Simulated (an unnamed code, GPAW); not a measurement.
# Geometry or basis: what sets the conductance of butane-1,4-diamine between two Ag chains, part 2 of 4

Aim: the conductance of butane-1,4-diamine between two Ag chains after relaxation, and whether geometry, basis or functional moves it most.

GPAW 26.7.0 and the unnamed code; unnamed-code plane waves; relaxation of the junction with the lead ends held; PAW set soft_1 (the session's first sound run).

So far. Step 2 (Relaxation): The relaxation lowered the energy of the cell by 1.51 eV.

**3. Plane waves, PBE**

A plane-wave run comes first: its basis does not favour the atoms, so it serves as the reference for the orbital bases.

This step: unnamed-code plane waves; Landauer transmission by layers, zero bias; PAW set soft_1 (unnamed code).

The input, input.yaml:

```yaml
crystal:
  lattice:
    - [9.2748233239, 0.0, 0.0]
    - [0.0, 9.0, 0.0]
    - [0.0, 0.0, 44.5197469151]
  atoms:
    - { symbol: Ag, position: [0.5, 0.5, 0.0298743837] }
    - { symbol: Ag, position: [0.5, 0.5, 0.089623151] }
    - { symbol: Ag, position: [0.5, 0.5, 0.1493719183] }
    - { symbol: Ag, position: [0.5, 0.5, 0.2091206857] }
    - { symbol: Ag, position: [0.5, 0.5, 0.268869453] }
    - { symbol: Ag, position: [0.6237348265, 0.5081902003, 0.3241592929] }
    - { symbol: Ag, position: [0.5332295928, 0.5041869402, 0.3797865128] }
    - { symbol: "N", position: [0.4374501613, 0.5011583943, 0.4292713738] }
    - { symbol: H, position: [0.3697850674, 0.5909487123, 0.4295981271] }
    - { symbol: H, position: [0.3723354744, 0.4093740433, 0.4293907814] }
    - { symbol: H, position: [0.6002011071, 0.600576655, 0.4547791941] }
    - { symbol: H, position: [0.6025543947, 0.4048823109, 0.4546083016] }
    - { symbol: C, position: [0.5307705581, 0.5017920269, 0.4562163952] }
    - { symbol: C, position: [0.4501950596, 0.5001253638, 0.4863452422] }
    - { symbol: H, position: [0.3778430465, 0.5972719407, 0.4874295072] }
    - { symbol: H, position: [0.3801681569, 0.4011318445, 0.4872570863] }
    - { symbol: H, position: [0.6234573921, 0.4036791266, 0.5126153057] }
    - { symbol: H, position: [0.621084934, 0.5998169873, 0.5127950239] }
    - { symbol: C, position: [0.5510757548, 0.5008076557, 0.5137031581] }
    - { symbol: C, position: [0.4704703784, 0.4990863219, 0.5438264756] }
    - { symbol: H, position: [0.4010736913, 0.4002680652, 0.5452560427] }
    - { symbol: H, position: [0.3986428366, 0.5959754925, 0.5454315185] }
    - { symbol: H, position: [0.6315234471, 0.4100226673, 0.5704376052] }
    - { symbol: H, position: [0.6287966994, 0.5915702363, 0.5706670538] }
    - { symbol: "N", position: [0.563768512, 0.4997261456, 0.570776359] }
    - { symbol: Ag, position: [0.4675462412, 0.4964346638, 0.6202115719] }
    - { symbol: Ag, position: [0.3767031762, 0.4922367941, 0.6758065365] }
    - { symbol: Ag, position: [0.5, 0.5, 0.731130547] }
    - { symbol: Ag, position: [0.5, 0.5, 0.7908793143] }
    - { symbol: Ag, position: [0.5, 0.5, 0.8506280817] }
    - { symbol: Ag, position: [0.5, 0.5, 0.910376849] }
    - { symbol: Ag, position: [0.5, 0.5, 0.9701256163] }
kpoints:
  mp_grid: { grid: [1, 1, 2] }
hamiltonian:
  xc: pbe
  pseudopotentials: { kind: paw, paw: { folder: soft_1 } }
scf:
  occupations: { method: fermi_dirac, width: 0.1 }
output:
  transmission:
    leads: [[0, 1]]
    e_range: [-2, 2]
    de: 0.025
    kmesh: [1, 1]
    reduced_basis: true
  write_potential: true
  write_density: true
  volumetric_format: npy
  elf: true
```

Run with:

```console
dft run input.yaml --threads 4 --pin off --max-ram 8192MiB --backend cpu --events-out ev --progress --plain --runs-dir out
```

Numbers of over 12 decimals in the logs are rounded to 6 here.

Log:

```text
[...]
Crystal: 32 atoms, lattice volume = 3716.215 Å³
Basis set: ecut = 420 eV, 72661 PW (Γ)
Bands: 184, of which v1, the nominal top of the filled ones, is band 152 counted from 1 (151 counted from 0)
Symmetry: 1 space group operations
[...]
k-points: 2
[...]
SCF iter   1: F=—  HF=-108225.207102 eV  |F-HF|=—  |Δ(HF+E_count)|=         —  Δρ=2.59e-2  dr2=2.97e1  ethr=3.10e-3  ⟨swp⟩=10.5  Hψ=1806  notcnv=0  defer=1
[...]
SCF iter  11: F=-108215.354828 eV  HF=-108215.354828 eV  |F-HF|=1.98e-8  |Δ(HF+E_count)|=   1.30e-7  Δρ=9.57e-7  dr2=6.17e-8  ethr=3.29e-11  ⟨swp⟩=20.0  Hψ=2181  notcnv=0
SCF 1 converged in 11 iterations: F = -108215.354828 eV  dr2 = 6.17e-8
[...]
transmission: 56 of 336 steps passed
transmission: 112 of 336 steps passed
[...]
transmission: 336 of 336 steps passed
WARN: The output density's exchange-correlation potential varies sharply where the density is thin. Do not read a vacuum level from v_tot or v_xc, or from such a field of the output density. On a cell that repeats whose density bears no net charge and no dipole along the vacuum's axis use v_es (v_loc + v_h of the components); under efield.dipole_correction with no amplitude use v_es + v_field, which holds any externa [...]
SCF converged after 11 iterations
Free energy (F): -108215.354828 eV
[...]
Internal energy: -108215.189763 eV  (E = F + TS)
E sigma→0 (E₀):  -108215.272296 eV
Entropy (-TS):   -0.165064 eV (-5.158 meV/atom)
Fermi energy:    -2.682800 eV
[...]
--- Band table (eV) ---
  k-point 0: bands = [... 148 lower, -3.6241, -3.4327, -3.1908, -2.8720, -2.4995, -2.0057, -1.5109, -1.2583, ... 28 higher]
  k-point 1: bands = [... 148 lower, -3.6213, -3.4370, -3.1850, -2.8795, -2.4904, -2.0159, -1.5195, -1.1238, ... 28 higher]
--- Transmission ---
  basis      : 733 plane waves across, 56 finite elements along
  points     : 1, standing for a mesh of 1 x 1
  filling    : by the input's occupations and mesh, since the crystals that have channels conduct as metals do. If one of these is a semiconductor, that mesh has misplaced its level
  energies   : 161 from -2.000000 to 2.000000 eV about the Fermi level, 0.025000 eV apart; the leads are filled to 0.000000 eV, and channels, transmission and decay are at 0.000000 eV
  crystal 0  : Ag1, at the sites [0, 1], period 2.6600 Å, over 26.60 Å; its Hamiltonian steps by up to 6.6 meV
    offset         : up to 0.0000 Å between an atom of the period and one for which it stands
    filled         : 10.8 meV over the level at which it is neutral
    channels       : 1.000000e0 a spin
    conductance    : 9.2821e13 S/m² at 300 K; may be off by some 0.0 % by where its bands' edges are placed, 0.0 % from the distance to neutral
  junction   : crystal 0 to crystal 0, 0.70 to 42.56 Å
    transmission   : 1.188747e-3 a spin
    error estimate : 9.661462e-8 a spin from the reduction of the transverse basis, at the most 3.768300e-4 at 1.575000 eV
    conductance    : 1.1008e11 S/m² at 300 K (1.1008e11 on every other energy)
    error estimate : 0.0 % from the energy spacing and 0.0 % from band edges of the leads and from resonances (wavevectors taken as independent; lower de), 0.0 % from the reduction of the transverse basis, 0.5 % from the steps of its leads' Hamiltonians or their offsets (lay more layers), 0.4 % from the distance to neutral
    resistance     : 9.0738e0 Ω µm² beyond half of each lead's own
```

The job ended after 3.5 min (4 threads of Arm Neoverse V1, shared host; peak memory 6.1 GiB).

Numbers from this step:

```
free energy                                             : -108215.3548 eV
lead level                                              : 0 eV from the Fermi level
transmission at the Fermi level (one spin)              : 0.001189
open channels of the lead at the Fermi level (one spin) : 1
step of the potential along the lead                    : 6.6 meV
offset of the lead                                      : 0 Å
filling of the lead less its bulk value, in size        : 10.8 meV
conductance                                             : 0.001186 G₀
```

One spin. The transmission, zone mean by energy, zero at the Fermi level:

```tsv
energy (eV)	transmission, zone mean
-2.0000	4.4e-6
-1.7500	0
-1.5000	0
-1.2500	0
-1.0000	6.6e-4
-0.7500	9.6e-4
-0.5000	0.00106
-0.2500	0.00119
0.0000	0.00119
0.2500	0.00104
0.5000	9.7e-4
0.7500	9.2e-4
1.0000	2.9e-4
1.2500	0.00922
1.5000	0.948
1.7500	0.891
2.0000	0.992
```

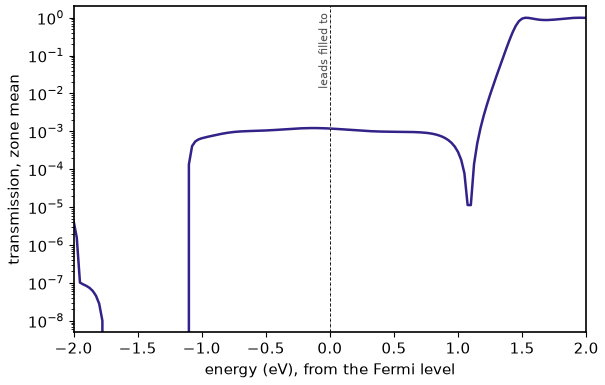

Transmission, zone mean, plotted against energy.

One spin. Table of open channels, zone mean by energy, zero at the Fermi level:

```tsv
energy (eV)	open channels, zone mean
-2.000	3
-1.500	0
-1.000	1
-0.500	1
0.000	1
0.500	1
1.000	1
1.500	1
2.000	1
```

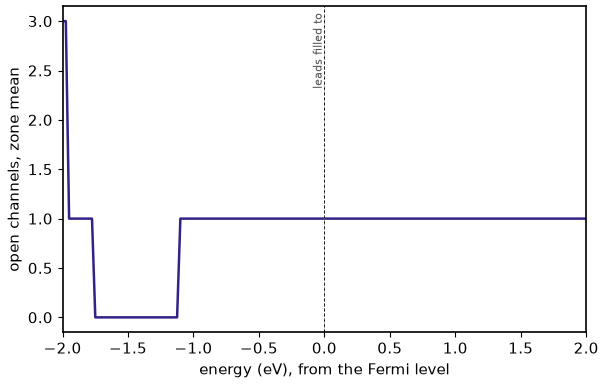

Open channels, zone mean against energy.

Crystal 0, spin -, k parallel (0, 0); distinct values, listed up to 1.5 1/Å. Table of Im kz of the slowest decaying states by energy, zero at the Fermi level:

```tsv
energy (eV)	decay 1 (Å⁻¹)	decay 2 (Å⁻¹)	decay 3 (Å⁻¹)	decay 4 (Å⁻¹)
-2.0000	0.583	0.777	0.777	1.33
-1.7500	0.0508	0.220	0.220	0.492
-1.5000	0.252	0.313	0.313	0.382
-1.2500	0.228	0.354	0.374	0.374
-1.0000	0.417	0.417	0.432	1.10
-0.7500	0.449	0.449	0.498	1.14
-0.5000	0.472	0.472	0.555	1.17
-0.2500	0.489	0.489	0.604	1.14
0.0000	0.500	0.500	0.648	1.11
0.2500	0.506	0.506	0.686	1.08
0.5000	0.507	0.507	0.720	1.05
0.7500	0.503	0.503	0.750	1.02
1.0000	0.494	0.495	0.777	0.984
1.2500	0.480	0.481	0.801	0.948
1.5000	0.461	0.462	0.823	0.912
1.7500	0.436	0.438	0.842	0.874
2.0000	0.405	0.407	0.834	0.860
```

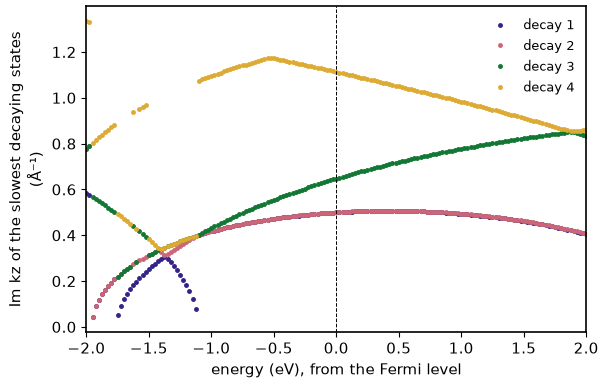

Im kz of the slowest decaying states, plotted against energy.

Crystal 0, spin -, k parallel (0, 0). Table of Re kz of states that move upwards by energy, zero at the Fermi level:

```tsv
energy (eV)	channel 1 (Å⁻¹)	channel 2 (Å⁻¹)	channel 3 (Å⁻¹)
-2.000	-0.105	-0.105	0.940
-1.800	1.08	-	-
-1.600	-	-	-
-1.400	-	-	-
-1.200	-	-	-
-1.000	0.196	-	-
-0.800	0.327	-	-
-0.600	0.416	-	-
-0.400	0.485	-	-
-0.200	0.543	-	-
0.000	0.593	-	-
0.200	0.637	-	-
0.400	0.677	-	-
0.600	0.714	-	-
0.800	0.747	-	-
1.000	0.779	-	-
1.200	0.809	-	-
1.400	0.837	-	-
1.600	0.864	-	-
1.800	0.890	-	-
2.000	0.915	-	-
```

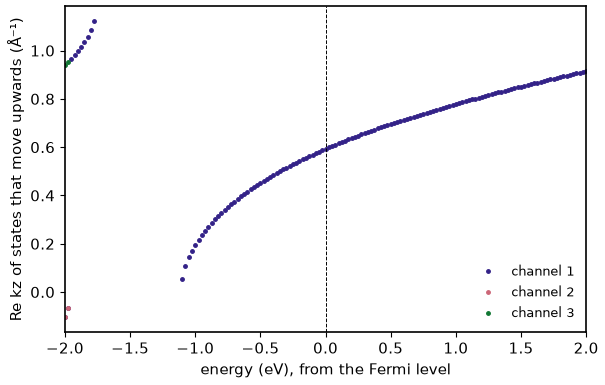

Re kz of states that move upwards, plotted against energy.

The electrostatic potential energy of an electron (with the applied field's), less the Fermi level, planar mean oscillates, so the rows of the table below give means over windows of 2.5 Å about each position, cut where the curve ends. Its first 14 maxima inside the range that stand out by 2 % of the span (Å: eV): 2.7: 4.81, 5.3: 4.81, 8.0: 4.73, 10.5: 4.66, 13.2: 4.23, 15.6: 3.96, 18.0: 2.91, 19.7: 1.64, 20.9: 1.77, 22.3: 1.54, 23.6: 1.77, 24.8: 1.64, 26.6: 2.91, 28.9: 3.96. Its first 14 minima: 1.5: 3.79, 3.9: 3.78, 6.8: 3.74, 9.3: 3.69, 12.2: 3.44, 14.7: 3.18, 17.2: 2.37, 19.1: 1.10, 20.3: 0.823, 21.7: 0.742, 22.9: 0.742, 24.2: 0.824, 25.4: 1.10, 27.3: 2.37.

The electrostatic potential energy of an electron (with the applied field's), less the Fermi level, planar mean by z; means over each step:

```tsv
z (Å)	electrostatic potential energy of an electron (with the applied field's), less the Fermi level, planar mean (eV)
0.0	4.29
2.5	4.27
5.0	4.27
7.5	4.21
10.0	4.13
12.5	3.79
15.0	3.49
17.5	2.62
20.0	1.36
22.5	1.21
25.0	1.51
27.5	2.84
30.0	3.57
32.5	3.87
35.0	4.11
37.5	4.18
40.0	4.24
42.5	4.26
```

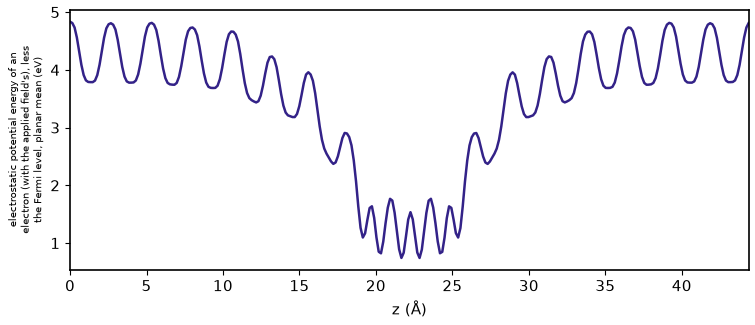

Electrostatic potential energy of an electron (with the applied field's), less the Fermi level, planar mean, plotted against z.

The valence density, planar mean oscillates, so the rows of the table below give means over windows of 2.52 Å about each position, cut where the curve ends. Its first 14 maxima inside the range that stand out by 2 % of the span (Å: e/Å³): 1.3: 0.232, 4.0: 0.232, 6.7: 0.231, 9.3: 0.231, 12.0: 0.230, 14.4: 0.231, 16.9: 0.232, 19.1: 0.0827, 20.2: 0.0676, 21.7: 0.0685, 22.9: 0.0685, 24.3: 0.0676, 25.4: 0.0827, 27.6: 0.232. Its first 14 minima: 2.7: 0.0108, 5.3: 0.0111, 8.0: 0.0107, 10.7: 0.0115, 13.2: 0.0132, 15.7: 0.0154, 18.1: 0.0136, 19.7: 0.0514, 20.9: 0.0398, 22.3: 0.0510, 23.6: 0.0398, 24.8: 0.0514, 26.4: 0.0136, 28.8: 0.0154.

Valence density, planar mean against z; means over each step:

```tsv
z (Å)	valence density, planar mean (e/Å³)
1.26	0.0897
3.78	0.0896
6.30	0.0894
8.82	0.0888
11.34	0.0881
13.86	0.0916
16.38	0.0918
18.90	0.0476
21.42	0.0556
23.94	0.0564
26.46	0.0782
28.98	0.0949
31.50	0.0947
34.02	0.0790
36.54	0.0778
39.06	0.0788
41.58	0.0808
44.10	0.118
```

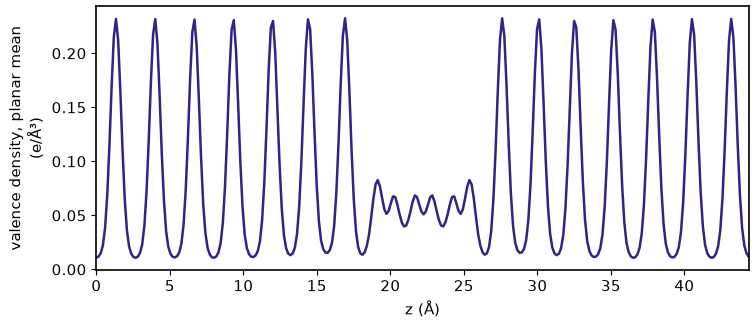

Valence density, planar mean, plotted against z.

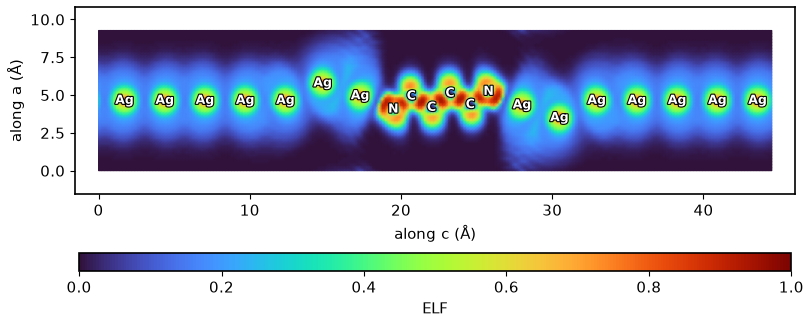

ELF in the ca plane at fractional y = 0.492, with atoms of Ag and N and C within 0.2 Å of it. It is the smooth field of the valence electrons, not physical close to the nuclei.

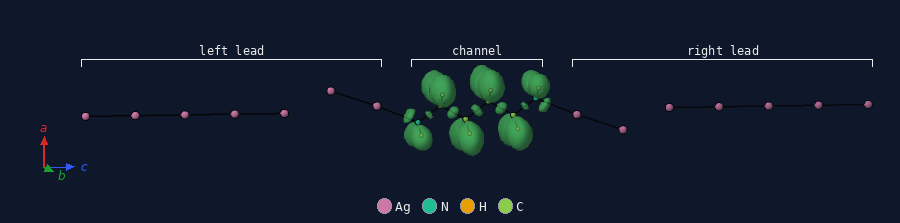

Surface of ELF = 0.85.

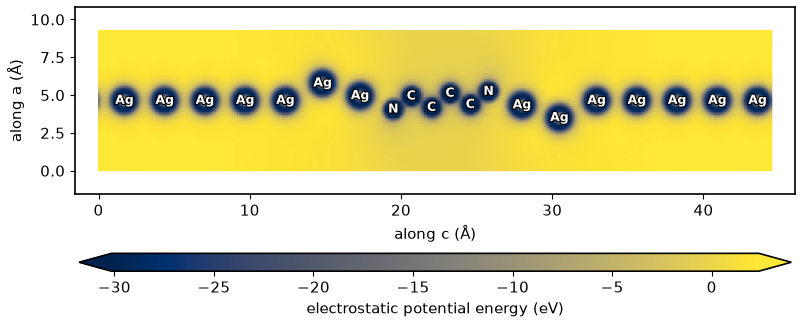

Electrostatic potential energy in the ca plane at fractional y = 0.492, with atoms of Ag and N and C within 0.2 Å of it. With pseudopotentials it is smooth inside the atoms' cores, unlike the true potential.

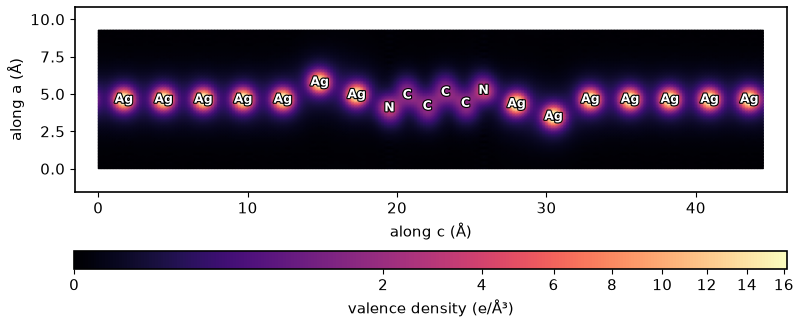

Valence density in the ca plane at fractional y = 0.492, with atoms of Ag and N and C within 0.2 Å of it. It is the smooth field of the valence electrons, not physical close to the nuclei. The colour scale is stretched toward low values.

T at the Fermi level is 0.00119 of 1 open channels a spin.

(Part 2 of 4 ends here.)

[Logs are printed without paths, hosts, clocks, repeated set-up lines and the standing remarks that a program may print on its own settings, such as how far it seeks lower states.]

[Hosts, paths, dates, database ids (printed as entryN), source tags and the programs' standing remarks are cut or masked in the printed files.]
